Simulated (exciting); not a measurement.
# Sn L₃-edge absorption of SnSe, all-electron BSE, part 2 of 3

Aim: the Sn L₃ absorption edge of SnSe with the electron–hole interaction treated explicitly, and what each term of the kernel does.

exciting sodium; X-ray absorption, core-level Bethe-Salpeter equation, exchange and statically screened direct term, Tamm-Dancoff, all-electron LAPW+lo LDA.

So far. Step 3 (A richer basis for the empty states): Against the first ground state the total energy moves by -4 meV an atom and the gap by 0.00 eV.

**4. Screening, kernels and BSE for Sn atom 1**

The absorber has 6 Se at 3.01 Å (octahedral, site symmetry m-3m).

Input file input.xml:

```
<input>
  <title>SnSe</title>
  <structure speciespath="." autormt="false" epslat="1.0e-5">
    <crystal>
      <basevect>0.0000000000 5.6880756341 5.6880756341</basevect>
      <basevect>5.6880756341 0.0000000000 5.6880756341</basevect>
      <basevect>5.6880756341 5.6880756341 0.0000000000</basevect>
    </crystal>
    <species speciesfile="Sn.xml" rmt="2.300">
      <atom coord="0.0000000000 0.0000000000 0.0000000000"/>
    </species>
    <species speciesfile="Se.xml" rmt="2.300">
      <atom coord="0.5000000000 0.5000000000 0.5000000000"/>
    </species>
  </structure>
  <groundstate do="skip" xctype="LDA_PW" ngridk="4 4 4" rgkmax="7" gmaxvr="14" nempty="8" swidth="0.001" maxscl="100" epsengy="1e-5"/>
  <xs xstype="BSE" ngridk="4 4 4" ngridq="4 4 4" vkloff="0.097 0.273 0.493" rgkmax="7" nempty="25" gqmax="3" lmaxapwwf="5" lmaxemat="3" broad="0.05071" tevout="true">
    <energywindow intv="141.114 142.731" points="439"/>
    <screening screentype="full" nempty="44"/>
    <BSE xas="true" xasspecies="1" xasatom="1" xasedge="L3" bsetype="singlet" nstlxas="1 21"/>
    <qpointset>
      <qpoint>0 0 0</qpoint>
    </qpointset>
    <plan>
      <doonly task="xsgeneigvec"/>
      <doonly task="writepmatxs"/>
      <doonly task="scrgeneigvec"/>
      <doonly task="scrwritepmat"/>
      <doonly task="screen"/>
      <doonly task="scrcoulint"/>
    </plan>
  </xs>
</input>
```

Input file input.xml for the exchange start (cutoff and plan only):

```
  gqmax="2"
  <plan>
    <doonly task="exccoulint"/>
  </plan>
```

Input file input.xml for the last start (plan only):

```
  <plan>
    <doonly task="bse"/>
  </plan>
```

Launch:

```sh
> OMP_NUM_THREADS=1 mpirun -n 2 exciting
> OMP_NUM_THREADS=1 mpirun -n 2 exciting
> OMP_NUM_THREADS=2 exciting
```

Numbers of over 12 decimals in the logs are rounded to 6 here.

Output:

```text
| EXCITING SODIUM started for task xsgeneigvec ( 301)                          =
One-shot GS runs for BSE calculations
One-shot GS runs for k+qmt/2 grids
Info(xsgeneigvec): Generating eigenvectors for Q-point      1
Info(xsgeneigvec): Generation of eigenvectors finished
| EXCITING SODIUM started for task writepmatxs ( 320)                          =
Info(writepmatxs): Momentum matrix elements finished
| EXCITING SODIUM started for task scrgeneigvec ( 401)                         =
One-shot GS runs for BSE calculations
One-shot GS runs for k+qmt/2 grids
Info(xsgeneigvec): Generating eigenvectors for Q-point      1
Using screening GS parameters.
Info(xsgeneigvec): Generation of eigenvectors finished
| EXCITING SODIUM started for task scrwritepmat ( 420)                         =
Info(writepmatxs): Momentum matrix elements finished
Info(scrwritepmat): Momentum matrix elements for screening finished
| EXCITING SODIUM started for task screen ( 430)                               =
Info(screenlauncher): Calculating screening for unshifted q-grid.
Info(screenlauncher): Number of q points:       8
Info(screenlauncher): lowest (partially)  unoccupied state:     19
Info(screenlauncher): highest (partially) occupied state  :     18
Info(screenlauncher): number of occupied states considered:   18
Info(screenlauncher): number of unoccupied states considered:   45
Info(screenlauncher): Starting loop over q-points
Info(screenlauncher): Screening for unshifted q-grid finished
Info(screenlauncher): Screening finished
| EXCITING SODIUM started for task scrcoulint ( 440)                           =
Info(scrcoulintlauncher): Setting up screened Coulomb interaction matrix W.
Info(scrcoulintlauncher): Using momentum transfer vectors from list :   1 to  1
Info(scrcoulintlauncher): Calculating screened Coulomb interaction matrix W
Info(scrcoulintlauncher): Momentum transfer list index: iqmt=  1
Info(scrcoulintlauncher): Momentum transfer: vqmtl=   0.000   0.000   0.000
Info(scrcoulintlauncher): Calculating RR block of W
Info(scrcoulint): Inspecting occupations...
Info(setranges_modxs): Number of non-reduced k-points:       64
Info(setranges_modxs): Number of states considered:       44
Info(setranges_modxs): Number of (partially) occupied states:       30
Info(setranges_modxs): Highest (partially) occupied states:       18
Info(setranges_modxs): Number of (partially) unoccupied states:       26
Info(setranges_modxs): Lowest (partially) unoccupied states:       19
Info(scrcoulint): Selecting transitions...
Info(select_transitions): Inspecting transitions in the  band interval:
  lowest occupied state:   7
  highest occupied state:  10
  lowest unoccupied state:  19
  highest unoccupied state:  39
  Opening gap with a scissor of:      0.000/H      0.000/eV
Info(select_transitions): Number of participating transitions:    5376
Info(scrcoulint): Size of file SCCLI will be about     0.218697 GB
Info(scrcoulint): Using q-grid
Info(scrcoulint): Number of reduced q-points:      8
Info(scrcoulint): Number of non-reduced q-points:     64
Info(scrcoulint): Calculating W(G1,G2,qr) fourier coefficients
Info(scrcoulint): Calculating W matrix elements
Info(scrcoulintlauncher): Screened coulomb interaction finished for iqmt=   1
| EXCITING SODIUM started for task exccoulint ( 441)                           =
Info(exccoulintlauncher): Setting up exchange interaction matrix V.
Info(exccoulintlauncher): Using momentum transfer vectors from list :   1 to  1
Info(exccoulintlauncher):Calculating exchange interaction matrix V
Info(exccoulintlauncher): Momentum transfer list index: iqmt=  1
Info(exccoulintlauncher): Momentum transfer: vqmtl=   0.000   0.000   0.000
Info(exccoulintlauncher): Calculating RR block of V
Info(exccoulint): Inspecting occupations...
Info(setranges_modxs): Number of non-reduced k-points:       64
Info(setranges_modxs): Number of states considered:       44
Info(setranges_modxs): Number of (partially) occupied states:       30
Info(setranges_modxs): Highest (partially) occupied states:       18
Info(setranges_modxs): Number of (partially) unoccupied states:       26
Info(setranges_modxs): Lowest (partially) unoccupied states:       19
Info(exccoulint): Selecting transitions...
Info(select_transitions): Inspecting transitions in the  band interval:
  lowest occupied state:   7
  highest occupied state:  10
  lowest unoccupied state:  19
  highest unoccupied state:  39
  Opening gap with a scissor of:      0.000/H      0.000/eV
Info(select_transitions): Number of participating transitions:    5376
Info(exccoulint): Size of file EXCLI will be about     0.218697 GB
Info(exccoulint): Generating plane wave matrix elements for momentum transfer iqmt=   1
  Timing (in seconds)	   :    1083.857
Info(exccoulint): Generating V matrix elements
Info(exccoulint): Zeroing Coulomb potential at G+qmt index:  1
Info(exccoulintlauncher): Exchange interaction finished for iqmt=   1
| EXCITING SODIUM started for task bse ( 445)                                  =
Info(bselauncher): Init time:    1.916682
Info(bselauncher): Setting up and diagonalizing BSE Hamiltonian.
Info(bselauncher): Using momentum transfer vectors from list :   1 to  1
Info(bselauncher): Distributing qmt-points over   1 processes.
Info(bselauncher): BSE type: singlet
Info(bselauncher): Momentum transfer list index: iqmt=  1
Info(bselauncher): Momentum transfer: vqmtl=   0.000   0.000   0.000
Info(bse): Inspecting occupations...
Info(setranges_modxs): Number of non-reduced k-points:       64
Info(setranges_modxs): Number of states considered:       44
Info(setranges_modxs): Number of (partially) occupied states:       30
Info(setranges_modxs): Highest (partially) occupied states:       18
Info(setranges_modxs): Number of (partially) unoccupied states:       26
Info(setranges_modxs): Lowest (partially) unoccupied states:       19
Info(select_transitions): Inspecting transitions in the  band interval:
  lowest occupied state:   7
  highest occupied state:  10
  lowest unoccupied state:  19
  highest unoccupied state:  39
  Opening gap with a scissor of:      0.000/H      0.000/eV
Info(select_transitions): Number of participating transitions:    5376
Info(bse): Selecting transitions...
Info(bse):bsegap (eV):  3851.867301
Info(bse): Assembling BSE matrix
  RR/RA blocks of global BSE-Hamiltonian:
  Size of the Hamiltonian:    5376
  Number of k-points:      64
  Distributing matrix to   1 processes
  Local matrix shape   5376 x  5376
Info(bse): max local RAM needed for BSE matrices ~     0.430664 GB
Info(setup_bse_block): Setting up RR part of hamiltonian
Info(setup_bse_block): Singlet spin state
Info(bse): Diagonalizing RR Hamiltonian (TDA)
Info(bse): Invoking Lapack routine ZHEEVR
      5376 eigen solutions found in the interval:
         i1=       1 i2=    5376
Info(bse): Writing excition energies and oscillator strengths to text file.
Info(makespectrum_dist): Making spectrum using formula for coupling with time reversed AR basis.
Info(makespectrum_dist): Using formalism for vanishing momentum transfer.
Info(writederived): Writing quantities derived from the macroscopic dielectric function.
Info(bselauncher): Spectrum finished for iqmt=  1
Info(bselauncher): All done for BSE type singlet
```

Run time: 39 min. Hardware: 2 MPI ranks of Intel Xeon at 2.50GHz (Skylake/Cascade Lake), shared host.

Wall time by task: xsgeneigvec 9.4 s, writepmatxs 24 s, scrgeneigvec 6 s, scrwritepmat 4.7 s, screen 3.5 min, scrcoulint 12 min, exccoulint 18 min, bse 4.9 min.

The Sn L₃ spectrum of Sn atom 1 (energy from the Kohn–Sham onset, core level to the lowest empty state found on the meshes used, 3851.87 eV; the shifted mesh sets it, since it comes nearer the band minimum than the ground-state mesh; Im ε scaled to the maximum of the singlet run; cut below the end of the band set):

| E (eV) | Im ε |
| --- | --- |
| -7.0 | 0.03 |
| -6.0 | 0.03 |
| -5.0 | 0.04 |
| -4.0 | 0.04 |
| -3.0 | 0.05 |
| -2.0 | 0.07 |
| -1.0 | 0.09 |
| 0.0 | 0.13 |
| 1.0 | 0.19 |
| 2.0 | 0.27 |
| 3.0 | 0.37 |
| 4.0 | 0.44 |
| 5.0 | 0.53 |
| 6.0 | 0.62 |
| 7.0 | 0.70 |
| 8.0 | 0.83 |
| 9.0 | 0.94 |
| 10.0 | 0.98 |
| 11.0 | 0.96 |
| 12.0 | 0.97 |
| 13.0 | 1.00 |
| 14.0 | 0.97 |
| 15.0 | 0.92 |
| 16.0 | 0.90 |
| 17.0 | 0.90 |
| 18.0 | 0.90 |
| 19.0 | 0.84 |

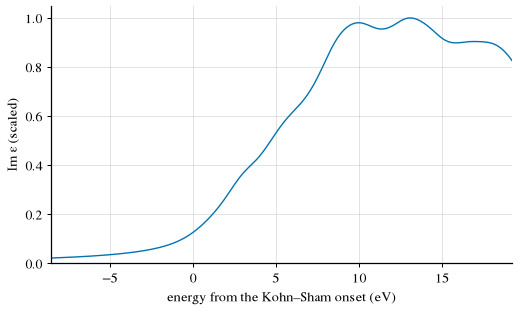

The Sn L₃ edge of Sn atom 1.

Maxima (height): 10.0 eV (0.98) and 13.1 eV (1.00).

The Hamiltonian has 5376 rows. The lowest groups of eigenvalues and the brightest ones, on the scale above. Core spinors bring spin-forbidden partners, so dark means forbidden by spin or by symmetry, and the shifted mesh splits states that symmetry would keep together:

| energy (eV) | states within 10 meV | relative strength |
| --- | --- | --- |
| -0.192 | 4 | 0.0098 |
| -0.127 | 4 | 0.033 |
| -0.033 | 4 | 0.0027 |
| 0.025 | 4 | 0.0024 |
| 0.068 | 4 | 0.029 |
| 0.133 | 4 | 0.027 |
| 0.948 | 8 | 0.068 |
| 2.819 | 8 | 1.00 |
| 5.772 | 8 | 0.86 |
| 7.998 | 4 | 0.83 |
| 8.287 | 8 | 0.76 |
| 8.502 | 4 | 0.98 |
| 10.081 | 8 | 0.90 |
| 10.396 | 8 | 0.90 |

**5. Independent particles**

input.xml, as its differences from that of step 4:

```diff
@@ -19,3 +19,3 @@
     <screening screentype="full" nempty="44"/>
-    <BSE xas="true" xasspecies="1" xasatom="1" xasedge="L3" bsetype="singlet" nstlxas="1 21"/>
+    <BSE xas="true" xasspecies="1" xasatom="1" xasedge="L3" bsetype="IP" nstlxas="1 21"/>
     <qpointset>
@@ -24,8 +24,3 @@
     <plan>
-      <doonly task="xsgeneigvec"/>
-      <doonly task="writepmatxs"/>
-      <doonly task="scrgeneigvec"/>
-      <doonly task="scrwritepmat"/>
-      <doonly task="screen"/>
-      <doonly task="scrcoulint"/>
+      <doonly task="bse"/>
     </plan>
```

Launch:

```sh
> OMP_NUM_THREADS=2 exciting
```

Output:

```text
| EXCITING SODIUM started for task bse ( 445)                                  =
Info(bselauncher): Init time:    1.846290
Info(bselauncher): Setting up and diagonalizing BSE Hamiltonian.
Info(bselauncher): Using momentum transfer vectors from list :   1 to  1
Info(bselauncher): Distributing qmt-points over   1 processes.
Info(bselauncher): BSE type: IP
Info(bselauncher): Momentum transfer list index: iqmt=  1
Info(bselauncher): Momentum transfer: vqmtl=   0.000   0.000   0.000
Info(bse): Inspecting occupations...
Info(setranges_modxs): Number of non-reduced k-points:       64
[...]
highest unoccupied state:  39
  Opening gap with a scissor of:      0.000/H      0.000/eV
Info(select_transitions): Number of participating transitions:    5376
Info(bse): Selecting transitions...
Info(bse):bsegap (eV):  3851.867301
Info(bse): IP requested, nothing much to do
Info(bse): Writing excition energies and oscillator strengths to text file.
Info(makespectrum_dist): Making spectrum using formula for coupling with time reversed AR basis.
Info(makespectrum_dist): Using formalism for vanishing momentum transfer.
Info(writederived): Writing quantities derived from the macroscopic dielectric function.
Info(bselauncher): Spectrum finished for iqmt=  1
Info(bselauncher): All done for BSE type IP
```

Run time: 3 s. Hardware: 2 threads.

Maxima (height): 14.1 eV (0.98). Against the singlet run the r.m.s. difference is 19 %. Moving the earlier curve by +2.3 eV leaves 10 %. The highest maximum lies at 14.1 eV (0.98), against 13.1 eV (1.00).

**6. Exchange alone**

input.xml, as its differences from that of step 5:

```diff
@@ -19,3 +19,3 @@
     <screening screentype="full" nempty="44"/>
-    <BSE xas="true" xasspecies="1" xasatom="1" xasedge="L3" bsetype="IP" nstlxas="1 21"/>
+    <BSE xas="true" xasspecies="1" xasatom="1" xasedge="L3" bsetype="RPA" nstlxas="1 21"/>
     <qpointset>
```

Launch:

```sh
> OMP_NUM_THREADS=2 exciting
```

Output:

```text
| EXCITING SODIUM started for task bse ( 445)                                  =
Info(bselauncher): Init time:    1.609880
Info(bselauncher): Setting up and diagonalizing BSE Hamiltonian.
Info(bselauncher): Using momentum transfer vectors from list :   1 to  1
Info(bselauncher): Distributing qmt-points over   1 processes.
Info(bselauncher): BSE type: RPA
Info(bselauncher): Momentum transfer list index: iqmt=  1
Info(bselauncher): Momentum transfer: vqmtl=   0.000   0.000   0.000
Info(bse): Inspecting occupations...
Info(setranges_modxs): Number of non-reduced k-points:       64
[...]
Info(setup_bse_block): Setting up RR part of hamiltonian
Info(setup_bse_block): Using RPA approximation
Info(bse): Diagonalizing RR Hamiltonian (TDA)
Info(bse): Invoking Lapack routine ZHEEVR
      5376 eigen solutions found in the interval:
         i1=       1 i2=    5376
Info(bse): Writing excition energies and oscillator strengths to text file.
Info(makespectrum_dist): Making spectrum using formula for coupling with time reversed AR basis.
Info(makespectrum_dist): Using formalism for vanishing momentum transfer.
Info(writederived): Writing quantities derived from the macroscopic dielectric function.
Info(bselauncher): Spectrum finished for iqmt=  1
Info(bselauncher): All done for BSE type RPA
```

Run time: 4.9 min. Hardware: 2 threads.

Maxima (height): 14.1 eV (0.98). The spectrum is that of the independent-particle run within 1 %.

**7. Broadening**

Changed against the first singlet run: half width (eV) from 1.38 to 0.34.

input.xml, as its differences from that of step 6:

```diff
@@ -16,6 +16,6 @@
   <groundstate do="skip" xctype="LDA_PW" ngridk="4 4 4" rgkmax="7" gmaxvr="14" nempty="8" swidth="0.001" maxscl="100" epsengy="1e-5"/>
-  <xs xstype="BSE" ngridk="4 4 4" ngridq="4 4 4" vkloff="0.097 0.273 0.493" rgkmax="7" nempty="25" gqmax="3" lmaxapwwf="5" lmaxemat="3" broad="0.05071" tevout="true">
+  <xs xstype="BSE" ngridk="4 4 4" ngridq="4 4 4" vkloff="0.097 0.273 0.493" rgkmax="7" nempty="25" gqmax="3" lmaxapwwf="5" lmaxemat="3" broad="0.01249" tevout="true">
     <energywindow intv="141.114 142.731" points="439"/>
     <screening screentype="full" nempty="44"/>
-    <BSE xas="true" xasspecies="1" xasatom="1" xasedge="L3" bsetype="RPA" nstlxas="1 21"/>
+    <BSE xas="true" xasspecies="1" xasatom="1" xasedge="L3" bsetype="singlet" nstlxas="1 21"/>
     <qpointset>
```

Launch:

```sh
> OMP_NUM_THREADS=2 exciting
```

Output:

```text
| EXCITING SODIUM started for task bse ( 445)                                  =
Info(bselauncher): Init time:    1.997345
Info(bselauncher): Setting up and diagonalizing BSE Hamiltonian.
Info(bselauncher): Using momentum transfer vectors from list :   1 to  1
Info(bselauncher): Distributing qmt-points over   1 processes.
Info(bselauncher): BSE type: singlet
Info(bselauncher): Momentum transfer list index: iqmt=  1
Info(bselauncher): Momentum transfer: vqmtl=   0.000   0.000   0.000
Info(bse): Inspecting occupations...
[...]
Info(setup_bse_block): Setting up RR part of hamiltonian
Info(setup_bse_block): Singlet spin state
Info(bse): Diagonalizing RR Hamiltonian (TDA)
Info(bse): Invoking Lapack routine ZHEEVR
      5376 eigen solutions found in the interval:
         i1=       1 i2=    5376
Info(bse): Writing excition energies and oscillator strengths to text file.
Info(makespectrum_dist): Making spectrum using formula for coupling with time reversed AR basis.
Info(makespectrum_dist): Using formalism for vanishing momentum transfer.
Info(writederived): Writing quantities derived from the macroscopic dielectric function.
Info(bselauncher): Spectrum finished for iqmt=  1
Info(bselauncher): All done for BSE type singlet
```

Wall time 4.7 min (2 threads).

Against the singlet run the r.m.s. difference is 16 %. The highest maximum lies at 12.8 eV (1.27), against 13.1 eV (1.00). Only the width of each line changes; the area stays. A table step wider than the lines misses their tops.

| E (eV) | first run | this run |
| --- | --- | --- |
| -7.0 | 0.03 | 0.01 |
| -6.0 | 0.03 | 0.01 |
| -5.0 | 0.04 | 0.01 |
| -4.0 | 0.04 | 0.01 |
| -3.0 | 0.05 | 0.01 |
| -2.0 | 0.07 | 0.02 |
| -1.0 | 0.09 | 0.02 |
| 0.0 | 0.13 | 0.05 |
| 1.0 | 0.19 | 0.13 |
| 2.0 | 0.27 | 0.21 |
| 3.0 | 0.37 | 0.47 |
| 4.0 | 0.44 | 0.34 |
| 5.0 | 0.53 | 0.60 |
| 6.0 | 0.62 | 0.68 |
| 7.0 | 0.70 | 0.66 |
| 8.0 | 0.83 | 0.92 |
| 9.0 | 0.94 | 1.15 |
| 10.0 | 0.98 | 1.20 |
| 11.0 | 0.96 | 0.93 |
| 12.0 | 0.97 | 0.96 |
| 13.0 | 1.00 | 1.23 |
| 14.0 | 0.97 | 1.13 |
| 15.0 | 0.92 | 0.87 |
| 16.0 | 0.90 | 0.93 |
| 17.0 | 0.90 | 0.99 |
| 18.0 | 0.90 | 1.08 |
| 19.0 | 0.84 | 1.03 |

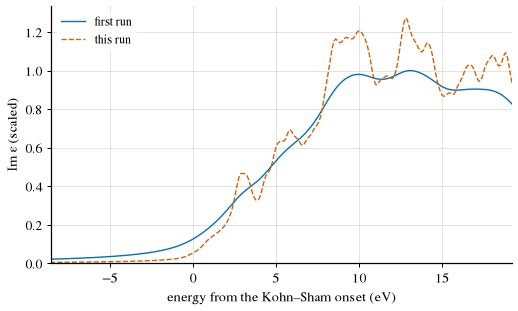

This run beside the first singlet run.

(Part 2 of 3 ends here.)

[Banner, clock and machine lines of the logs are left out without a mark of their own.]

[Logs are printed without paths, hosts, clocks, repeated set-up lines and the standing remarks that a program may print on its own settings, such as how far it seeks lower states.]

[Hosts, paths, dates, database ids (printed as entryN), source tags and the programs' standing remarks are cut or masked in the printed files.]
